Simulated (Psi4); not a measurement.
# One shape, several levels: KNH2 (SMILES [NH2][K])

We compute a comparison of 3 runs (HF/3-21G, TPSSh/STO-3G, PBE/def2-SVP) of KNH2. 

The results are computed with Psi4 1.11.

## 1. The structure to begin with

KNH2: 4 atoms, total charge 0, spin state singlet. SMILES: `[NH2][K]`. Geometry: relaxed at PBE0-D4/def2-TZVP.

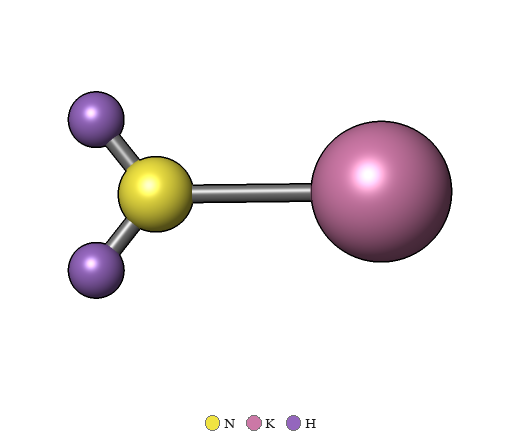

The structure, seen from a chosen angle (nitrogen yellow, potassium pink, hydrogen purple).

## 2. Energy and forces at HF/3-21G (run 1)

Input file h2kn.py:

```python
import psi4

psi4.set_memory('1600 MB')
psi4.set_num_threads(1)
psi4.core.set_output_file('psi4.out', False)

m = psi4.geometry("""
0 1
N     -0.218900     0.035500    -0.153100
K      1.762300    -0.394400     1.107100
H     -1.148700    -0.357700    -0.023700
H     -0.339300     0.656400    -0.950600
symmetry c1
""")

psi4.set_options(dict(basis='3-21G', reference='rhf', puream=True, e_convergence=1e-09, d_convergence=1e-08, scf_type='pk'))

e_tot, wfn = psi4.gradient('scf', return_wfn=True)
psi4.oeprop(wfn, 'LOWDIN_CHARGES', 'MAYER_INDICES', 'MULLIKEN_CHARGES', title='SCF')
print('gradient / Eh bohr^-1')
print(e_tot.np.round(6))
print(f'energy = {wfn.energy():.10f} Eh')
```

Started as:

```
$ python h2kn.py
```

psi4.out:

```text
[...]
  Running in c1 symmetry.
[...]
  Nuclear repulsion =   43.533290780549933
[...]
  Multiplicity = 1
[...]
  Nalpha       = 14
  Nbeta        = 14
[...]
    Number of basis functions: 30
[...]
   @RHF iter   1:  -651.23317076748401   -5.58459e-01   1.91357e-02 DIIS/ADIIS
[...]
   @RHF iter  11:  -651.39609448940337   -1.02318e-12   4.03249e-09 DIIS
[...]
  @RHF Final Energy:  -651.39609448940337
   => Energetics <=
    Nuclear Repulsion Energy =             43.5332907805499332
    One-Electron Energy =                -984.5404866523082319
    Two-Electron Energy =                 289.6111013823549456
    Total Energy =                       -651.3960944894033673
[...]
 Multipole Moments:
 ------------------------------------------------------------------------------------
     Multipole            Electronic (a.u.)      Nuclear  (a.u.)        Total (a.u.)
 ------------------------------------------------------------------------------------
 L = 1.  Multiply by 2.5417464519 to convert [e a0] to [Debye]
 Dipole X            :          6.6123946           -4.1199323            2.4924624
 Dipole Y            :         -1.4347905            0.8938149           -0.5409755
 Dipole Z            :          4.2061339           -2.6206855            1.5854484
 Magnitude           :                                                    3.0031100
[...]
  -Total Gradient:
     Atom            X                  Y                   Z
    ------   -----------------  -----------------  -----------------
       1        0.000726921683    -0.000189804971     0.000504831717
       2       -0.005274875087     0.001143454978    -0.003354890455
       3        0.004669522025     0.002500743029    -0.001289406809
       4       -0.000121568615    -0.003454393037     0.004139465550
[...]
```

The script printed:

```text
gradient / Eh bohr^-1
[[ 0.000727 -0.00019   0.000505]
 [-0.005275  0.001143 -0.003355]
 [ 0.00467   0.002501 -0.001289]
 [-0.000122 -0.003454  0.004139]]
energy = -651.3960944894 Eh
```

Wall time 2.6 s (1 thread of AMD EPYC 7R43 (Zen 3), shared host); peak memory 0.18 GiB.

## 3. A single-point energy at TPSSh/STO-3G (run 2)

Input file input.json:

```json
{
  "schema_name": "qcschema_input",
  "schema_version": 1,
  "molecule": {
    "schema_name": "qcschema_molecule",
    "schema_version": 2,
    "symbols": ["N", "K", "H", "H"],
    "geometry": [-0.41366105, 0.06708528, -0.28931707, 3.33026435, -0.74530798, 2.09211579, -2.1707284, -0.67595503, -0.04478651, -0.64118407, 1.24041623, -1.79637365],
    "molecular_charge": 0,
    "molecular_multiplicity": 1,
    "fix_symmetry": "c1",
    "fix_com": true,
    "fix_orientation": true
  },
  "driver": "energy",
  "model": {
    "method": "tpssh",
    "basis": "STO-3G"
  },
  "keywords": {
    "puream": true,
    "e_convergence": 1e-09,
    "d_convergence": 1e-08,
    "scf_type": "pk",
    "dft_radial_points": 99,
    "dft_spherical_points": 590,
    "scf_properties": ["MAYER_INDICES", "QUADRUPOLE", "WIBERG_LOWDIN_INDICES"]
  }
}
```

Started as:

```
$ psi4 --qcschema input.json -n 1 --memory 1600MB
```

stdout:

```text
[...]
  Running in c1 symmetry.
[...]
  Nuclear repulsion =   43.533290813880328
[...]
  Multiplicity = 1
[...]
  Nalpha       = 14
  Nbeta        = 14
[...]
    Number of basis functions: 20
[...]
   @RKS iter   1:  -648.83835769376901   -5.76342e-01   1.75838e-02 DIIS/ADIIS
[...]
   @RKS iter  17:  -648.95471298745906    4.54747e-13   3.87818e-10 DIIS
[...]
  @RKS Final Energy:  -648.95471298745906
   => Energetics <=
    Nuclear Repulsion Energy =             43.5332908138803276
    One-Electron Energy =                -981.1465918746341686
    Two-Electron Energy =                 325.9456351954111142
    DFT Exchange-Correlation Energy =     -37.2870471221163200
    Empirical Dispersion Energy =           0.0000000000000000
    VV10 Nonlocal Energy =                  0.0000000000000000
    Total Energy =                       -648.9547129874590610
[...]
 Multipole Moments:
 ------------------------------------------------------------------------------------
     Multipole            Electronic (a.u.)      Nuclear  (a.u.)        Total (a.u.)
 ------------------------------------------------------------------------------------
 L = 1.  Multiply by 2.5417464519 to convert [e a0] to [Debye]
 Dipole X            :        -55.8257667           57.5674828            1.7417161
 Dipole Y            :         12.7490910          -13.1267935           -0.3777024
 Dipole Z            :        -34.7755461           35.8838204            1.1082743
 Magnitude           :                                                    2.0986915
 L = 2.  Multiply by 1.3450342976 to convert [e a0^2] to [Debye ang]
 Quadrupole XX       :       -222.6176814          217.0435392           -5.5741421
 Quadrupole XY       :         45.2994251          -46.6816536           -1.3822285
[...]
```

The result, in JSON:

```text
{
 "driver": "energy",
 "model": {
  "method": "tpssh",
  "basis": "STO-3G"
 },
 "success": true,
 "return_result": -648.9547129874591,
 "properties": {
  "calcinfo_nbasis": 20,
  "calcinfo_nmo": 20,
  "calcinfo_nalpha": 14,
  "calcinfo_nbeta": 14,
  "calcinfo_natom": 4,
  "nuclear_repulsion_energy": 43.53329081388033,
  "return_energy": -648.9547129874591,
  "scf_one_electron_energy": -981.1465918746342,
  "scf_two_electron_energy": 325.9456351954111,
  "scf_xc_energy": -37.28704712211632,
  "scf_dipole_moment": [1.7417160819159676, -0.3777024364496704, 1.108274293006133],
  "scf_total_energy": -648.9547129874591,
  "scf_iterations": 17
 }
}
```

Wall time 18 s (1 thread of AMD EPYC 7R43 (Zen 3), shared host); peak memory 0.47 GiB.

## 4. Energy and forces at PBE/def2-SVP (run 3)

Input file h2kn.xyz:

```xyz
4
H2KN
N     -0.218900     0.035500    -0.153100
K      1.762300    -0.394400     1.107100
H     -1.148700    -0.357700    -0.023700
H     -0.339300     0.656400    -0.950600
```

Input file run.py:

```python
import psi4

psi4.set_memory('1600 MB')
psi4.set_num_threads(1)
psi4.set_output_file('h2kn.out', False)

with open('h2kn.xyz') as f:
    atoms = ''.join(f.readlines()[2:])
molecule = psi4.geometry('0 1\n' + atoms + 'symmetry c1\nno_reorient\nno_com')

psi4.set_options({
    'puream': True,
    'e_convergence': 1e-09,
    'd_convergence': 1e-08,
    'scf_type': 'pk',
    'dft_radial_points': 99,
    'dft_spherical_points': 590,
})

e, wfn = psi4.gradient("pbe/def2-SVP", return_wfn=True)
psi4.oeprop(wfn, "DIPOLE", "WIBERG_LOWDIN_INDICES", "MAYER_INDICES")
print('gradient / Eh bohr^-1')
print(e.np.round(6))
print(f'energy = {wfn.energy():.10f} Eh')
```

Started as:

```
$ python run.py
```

h2kn.out:

```text
[...]
  Running in c1 symmetry.
[...]
  Nuclear repulsion =   43.533290780549933
[...]
  Multiplicity = 1
[...]
  Nalpha       = 14
  Nbeta        = 14
[...]
    Number of basis functions: 48
[...]
   @RKS iter   1:  -654.97219430308849    7.72835e-03   2.04786e-02 ADIIS/DIIS
[...]
   @RKS iter  11:  -655.44161189448732    2.27374e-13   2.18525e-09 DIIS
[...]
    Orbital Energies [Eh]
    ---------------------
    Doubly Occupied:
       1A   -128.763614     2A    -13.841590     3A    -12.846176
       4A    -10.257490     5A    -10.257048     6A    -10.256367
       7A     -1.256409     8A     -0.666041     9A     -0.663643
      10A     -0.660172    11A     -0.594726    12A     -0.285543
      13A     -0.155857    14A     -0.073565
[...]
  @RKS Final Energy:  -655.44161189448732
   => Energetics <=
    Nuclear Repulsion Energy =             43.5332907805499332
    One-Electron Energy =                -987.8630076909743138
    Two-Electron Energy =                 329.7700881066034526
    DFT Exchange-Correlation Energy =     -40.8819830906663810
    Empirical Dispersion Energy =           0.0000000000000000
    VV10 Nonlocal Energy =                  0.0000000000000000
    Total Energy =                       -655.4416118944873233
[...]
  -Total Gradient:
     Atom            X                  Y                   Z
    ------   -----------------  -----------------  -----------------
       1       -0.014217988439     0.003046576657    -0.009003312686
       2       -0.000398606933     0.000086251535    -0.000252835592
       3        0.012132297402     0.004449279999    -0.000861907406
       4        0.002489985775    -0.007583340225     0.010121674073
[...]
```

On the terminal:

```text
gradient / Eh bohr^-1
[[-1.4218e-02  3.0470e-03 -9.0030e-03]
 [-3.9900e-04  8.6000e-05 -2.5300e-04]
 [ 1.2132e-02  4.4490e-03 -8.6200e-04]
 [ 2.4900e-03 -7.5830e-03  1.0122e-02]]
energy = -655.4416118945 Eh
```

Wall time 11 s (1 thread of AMD EPYC 7R43 (Zen 3), shared host); peak memory 0.51 GiB.

## 5. Overview of the runs

```tsv
run	level	task	integration grid	energy (Eh)	dipole moment (D)	HOMO energy (eV)	LUMO energy (eV)	wall time
1	HF/3-21G	gradient	–	-651.396094	7.63	-5.54	-0.07	2.6 s
2	TPSSh/STO-3G	energy	99 radial × 590 angular	-648.954713	5.33	–	–	18 s
3	PBE/def2-SVP	gradient	99 radial × 590 angular	-655.441612	6.25	-2.00	-1.50	11 s
```

## 6. Results

| quantity | value |
| --- | --- |
| run 3: total energy | -655.44161 Eh |
| run 3: dipole moment | 6.25 D |
| run 3: HOMO energy | -2.00 eV |
| run 3: LUMO energy | -1.50 eV |
| run 3: HOMO–LUMO gap | 0.50 eV |
| run 3: largest force on an atom | 0.879 eV/Å |

**Reading.** The dipole moment (its size) runs from 5.33 D (TPSSh/STO-3G) to 7.63 D (HF/3-21G). The two ends differ in method and basis. Totals of different functionals can't be ranked against each other. In run 2 the basis is minimal, so the values are rough. All runs together took 31 s, the longest 18 s.
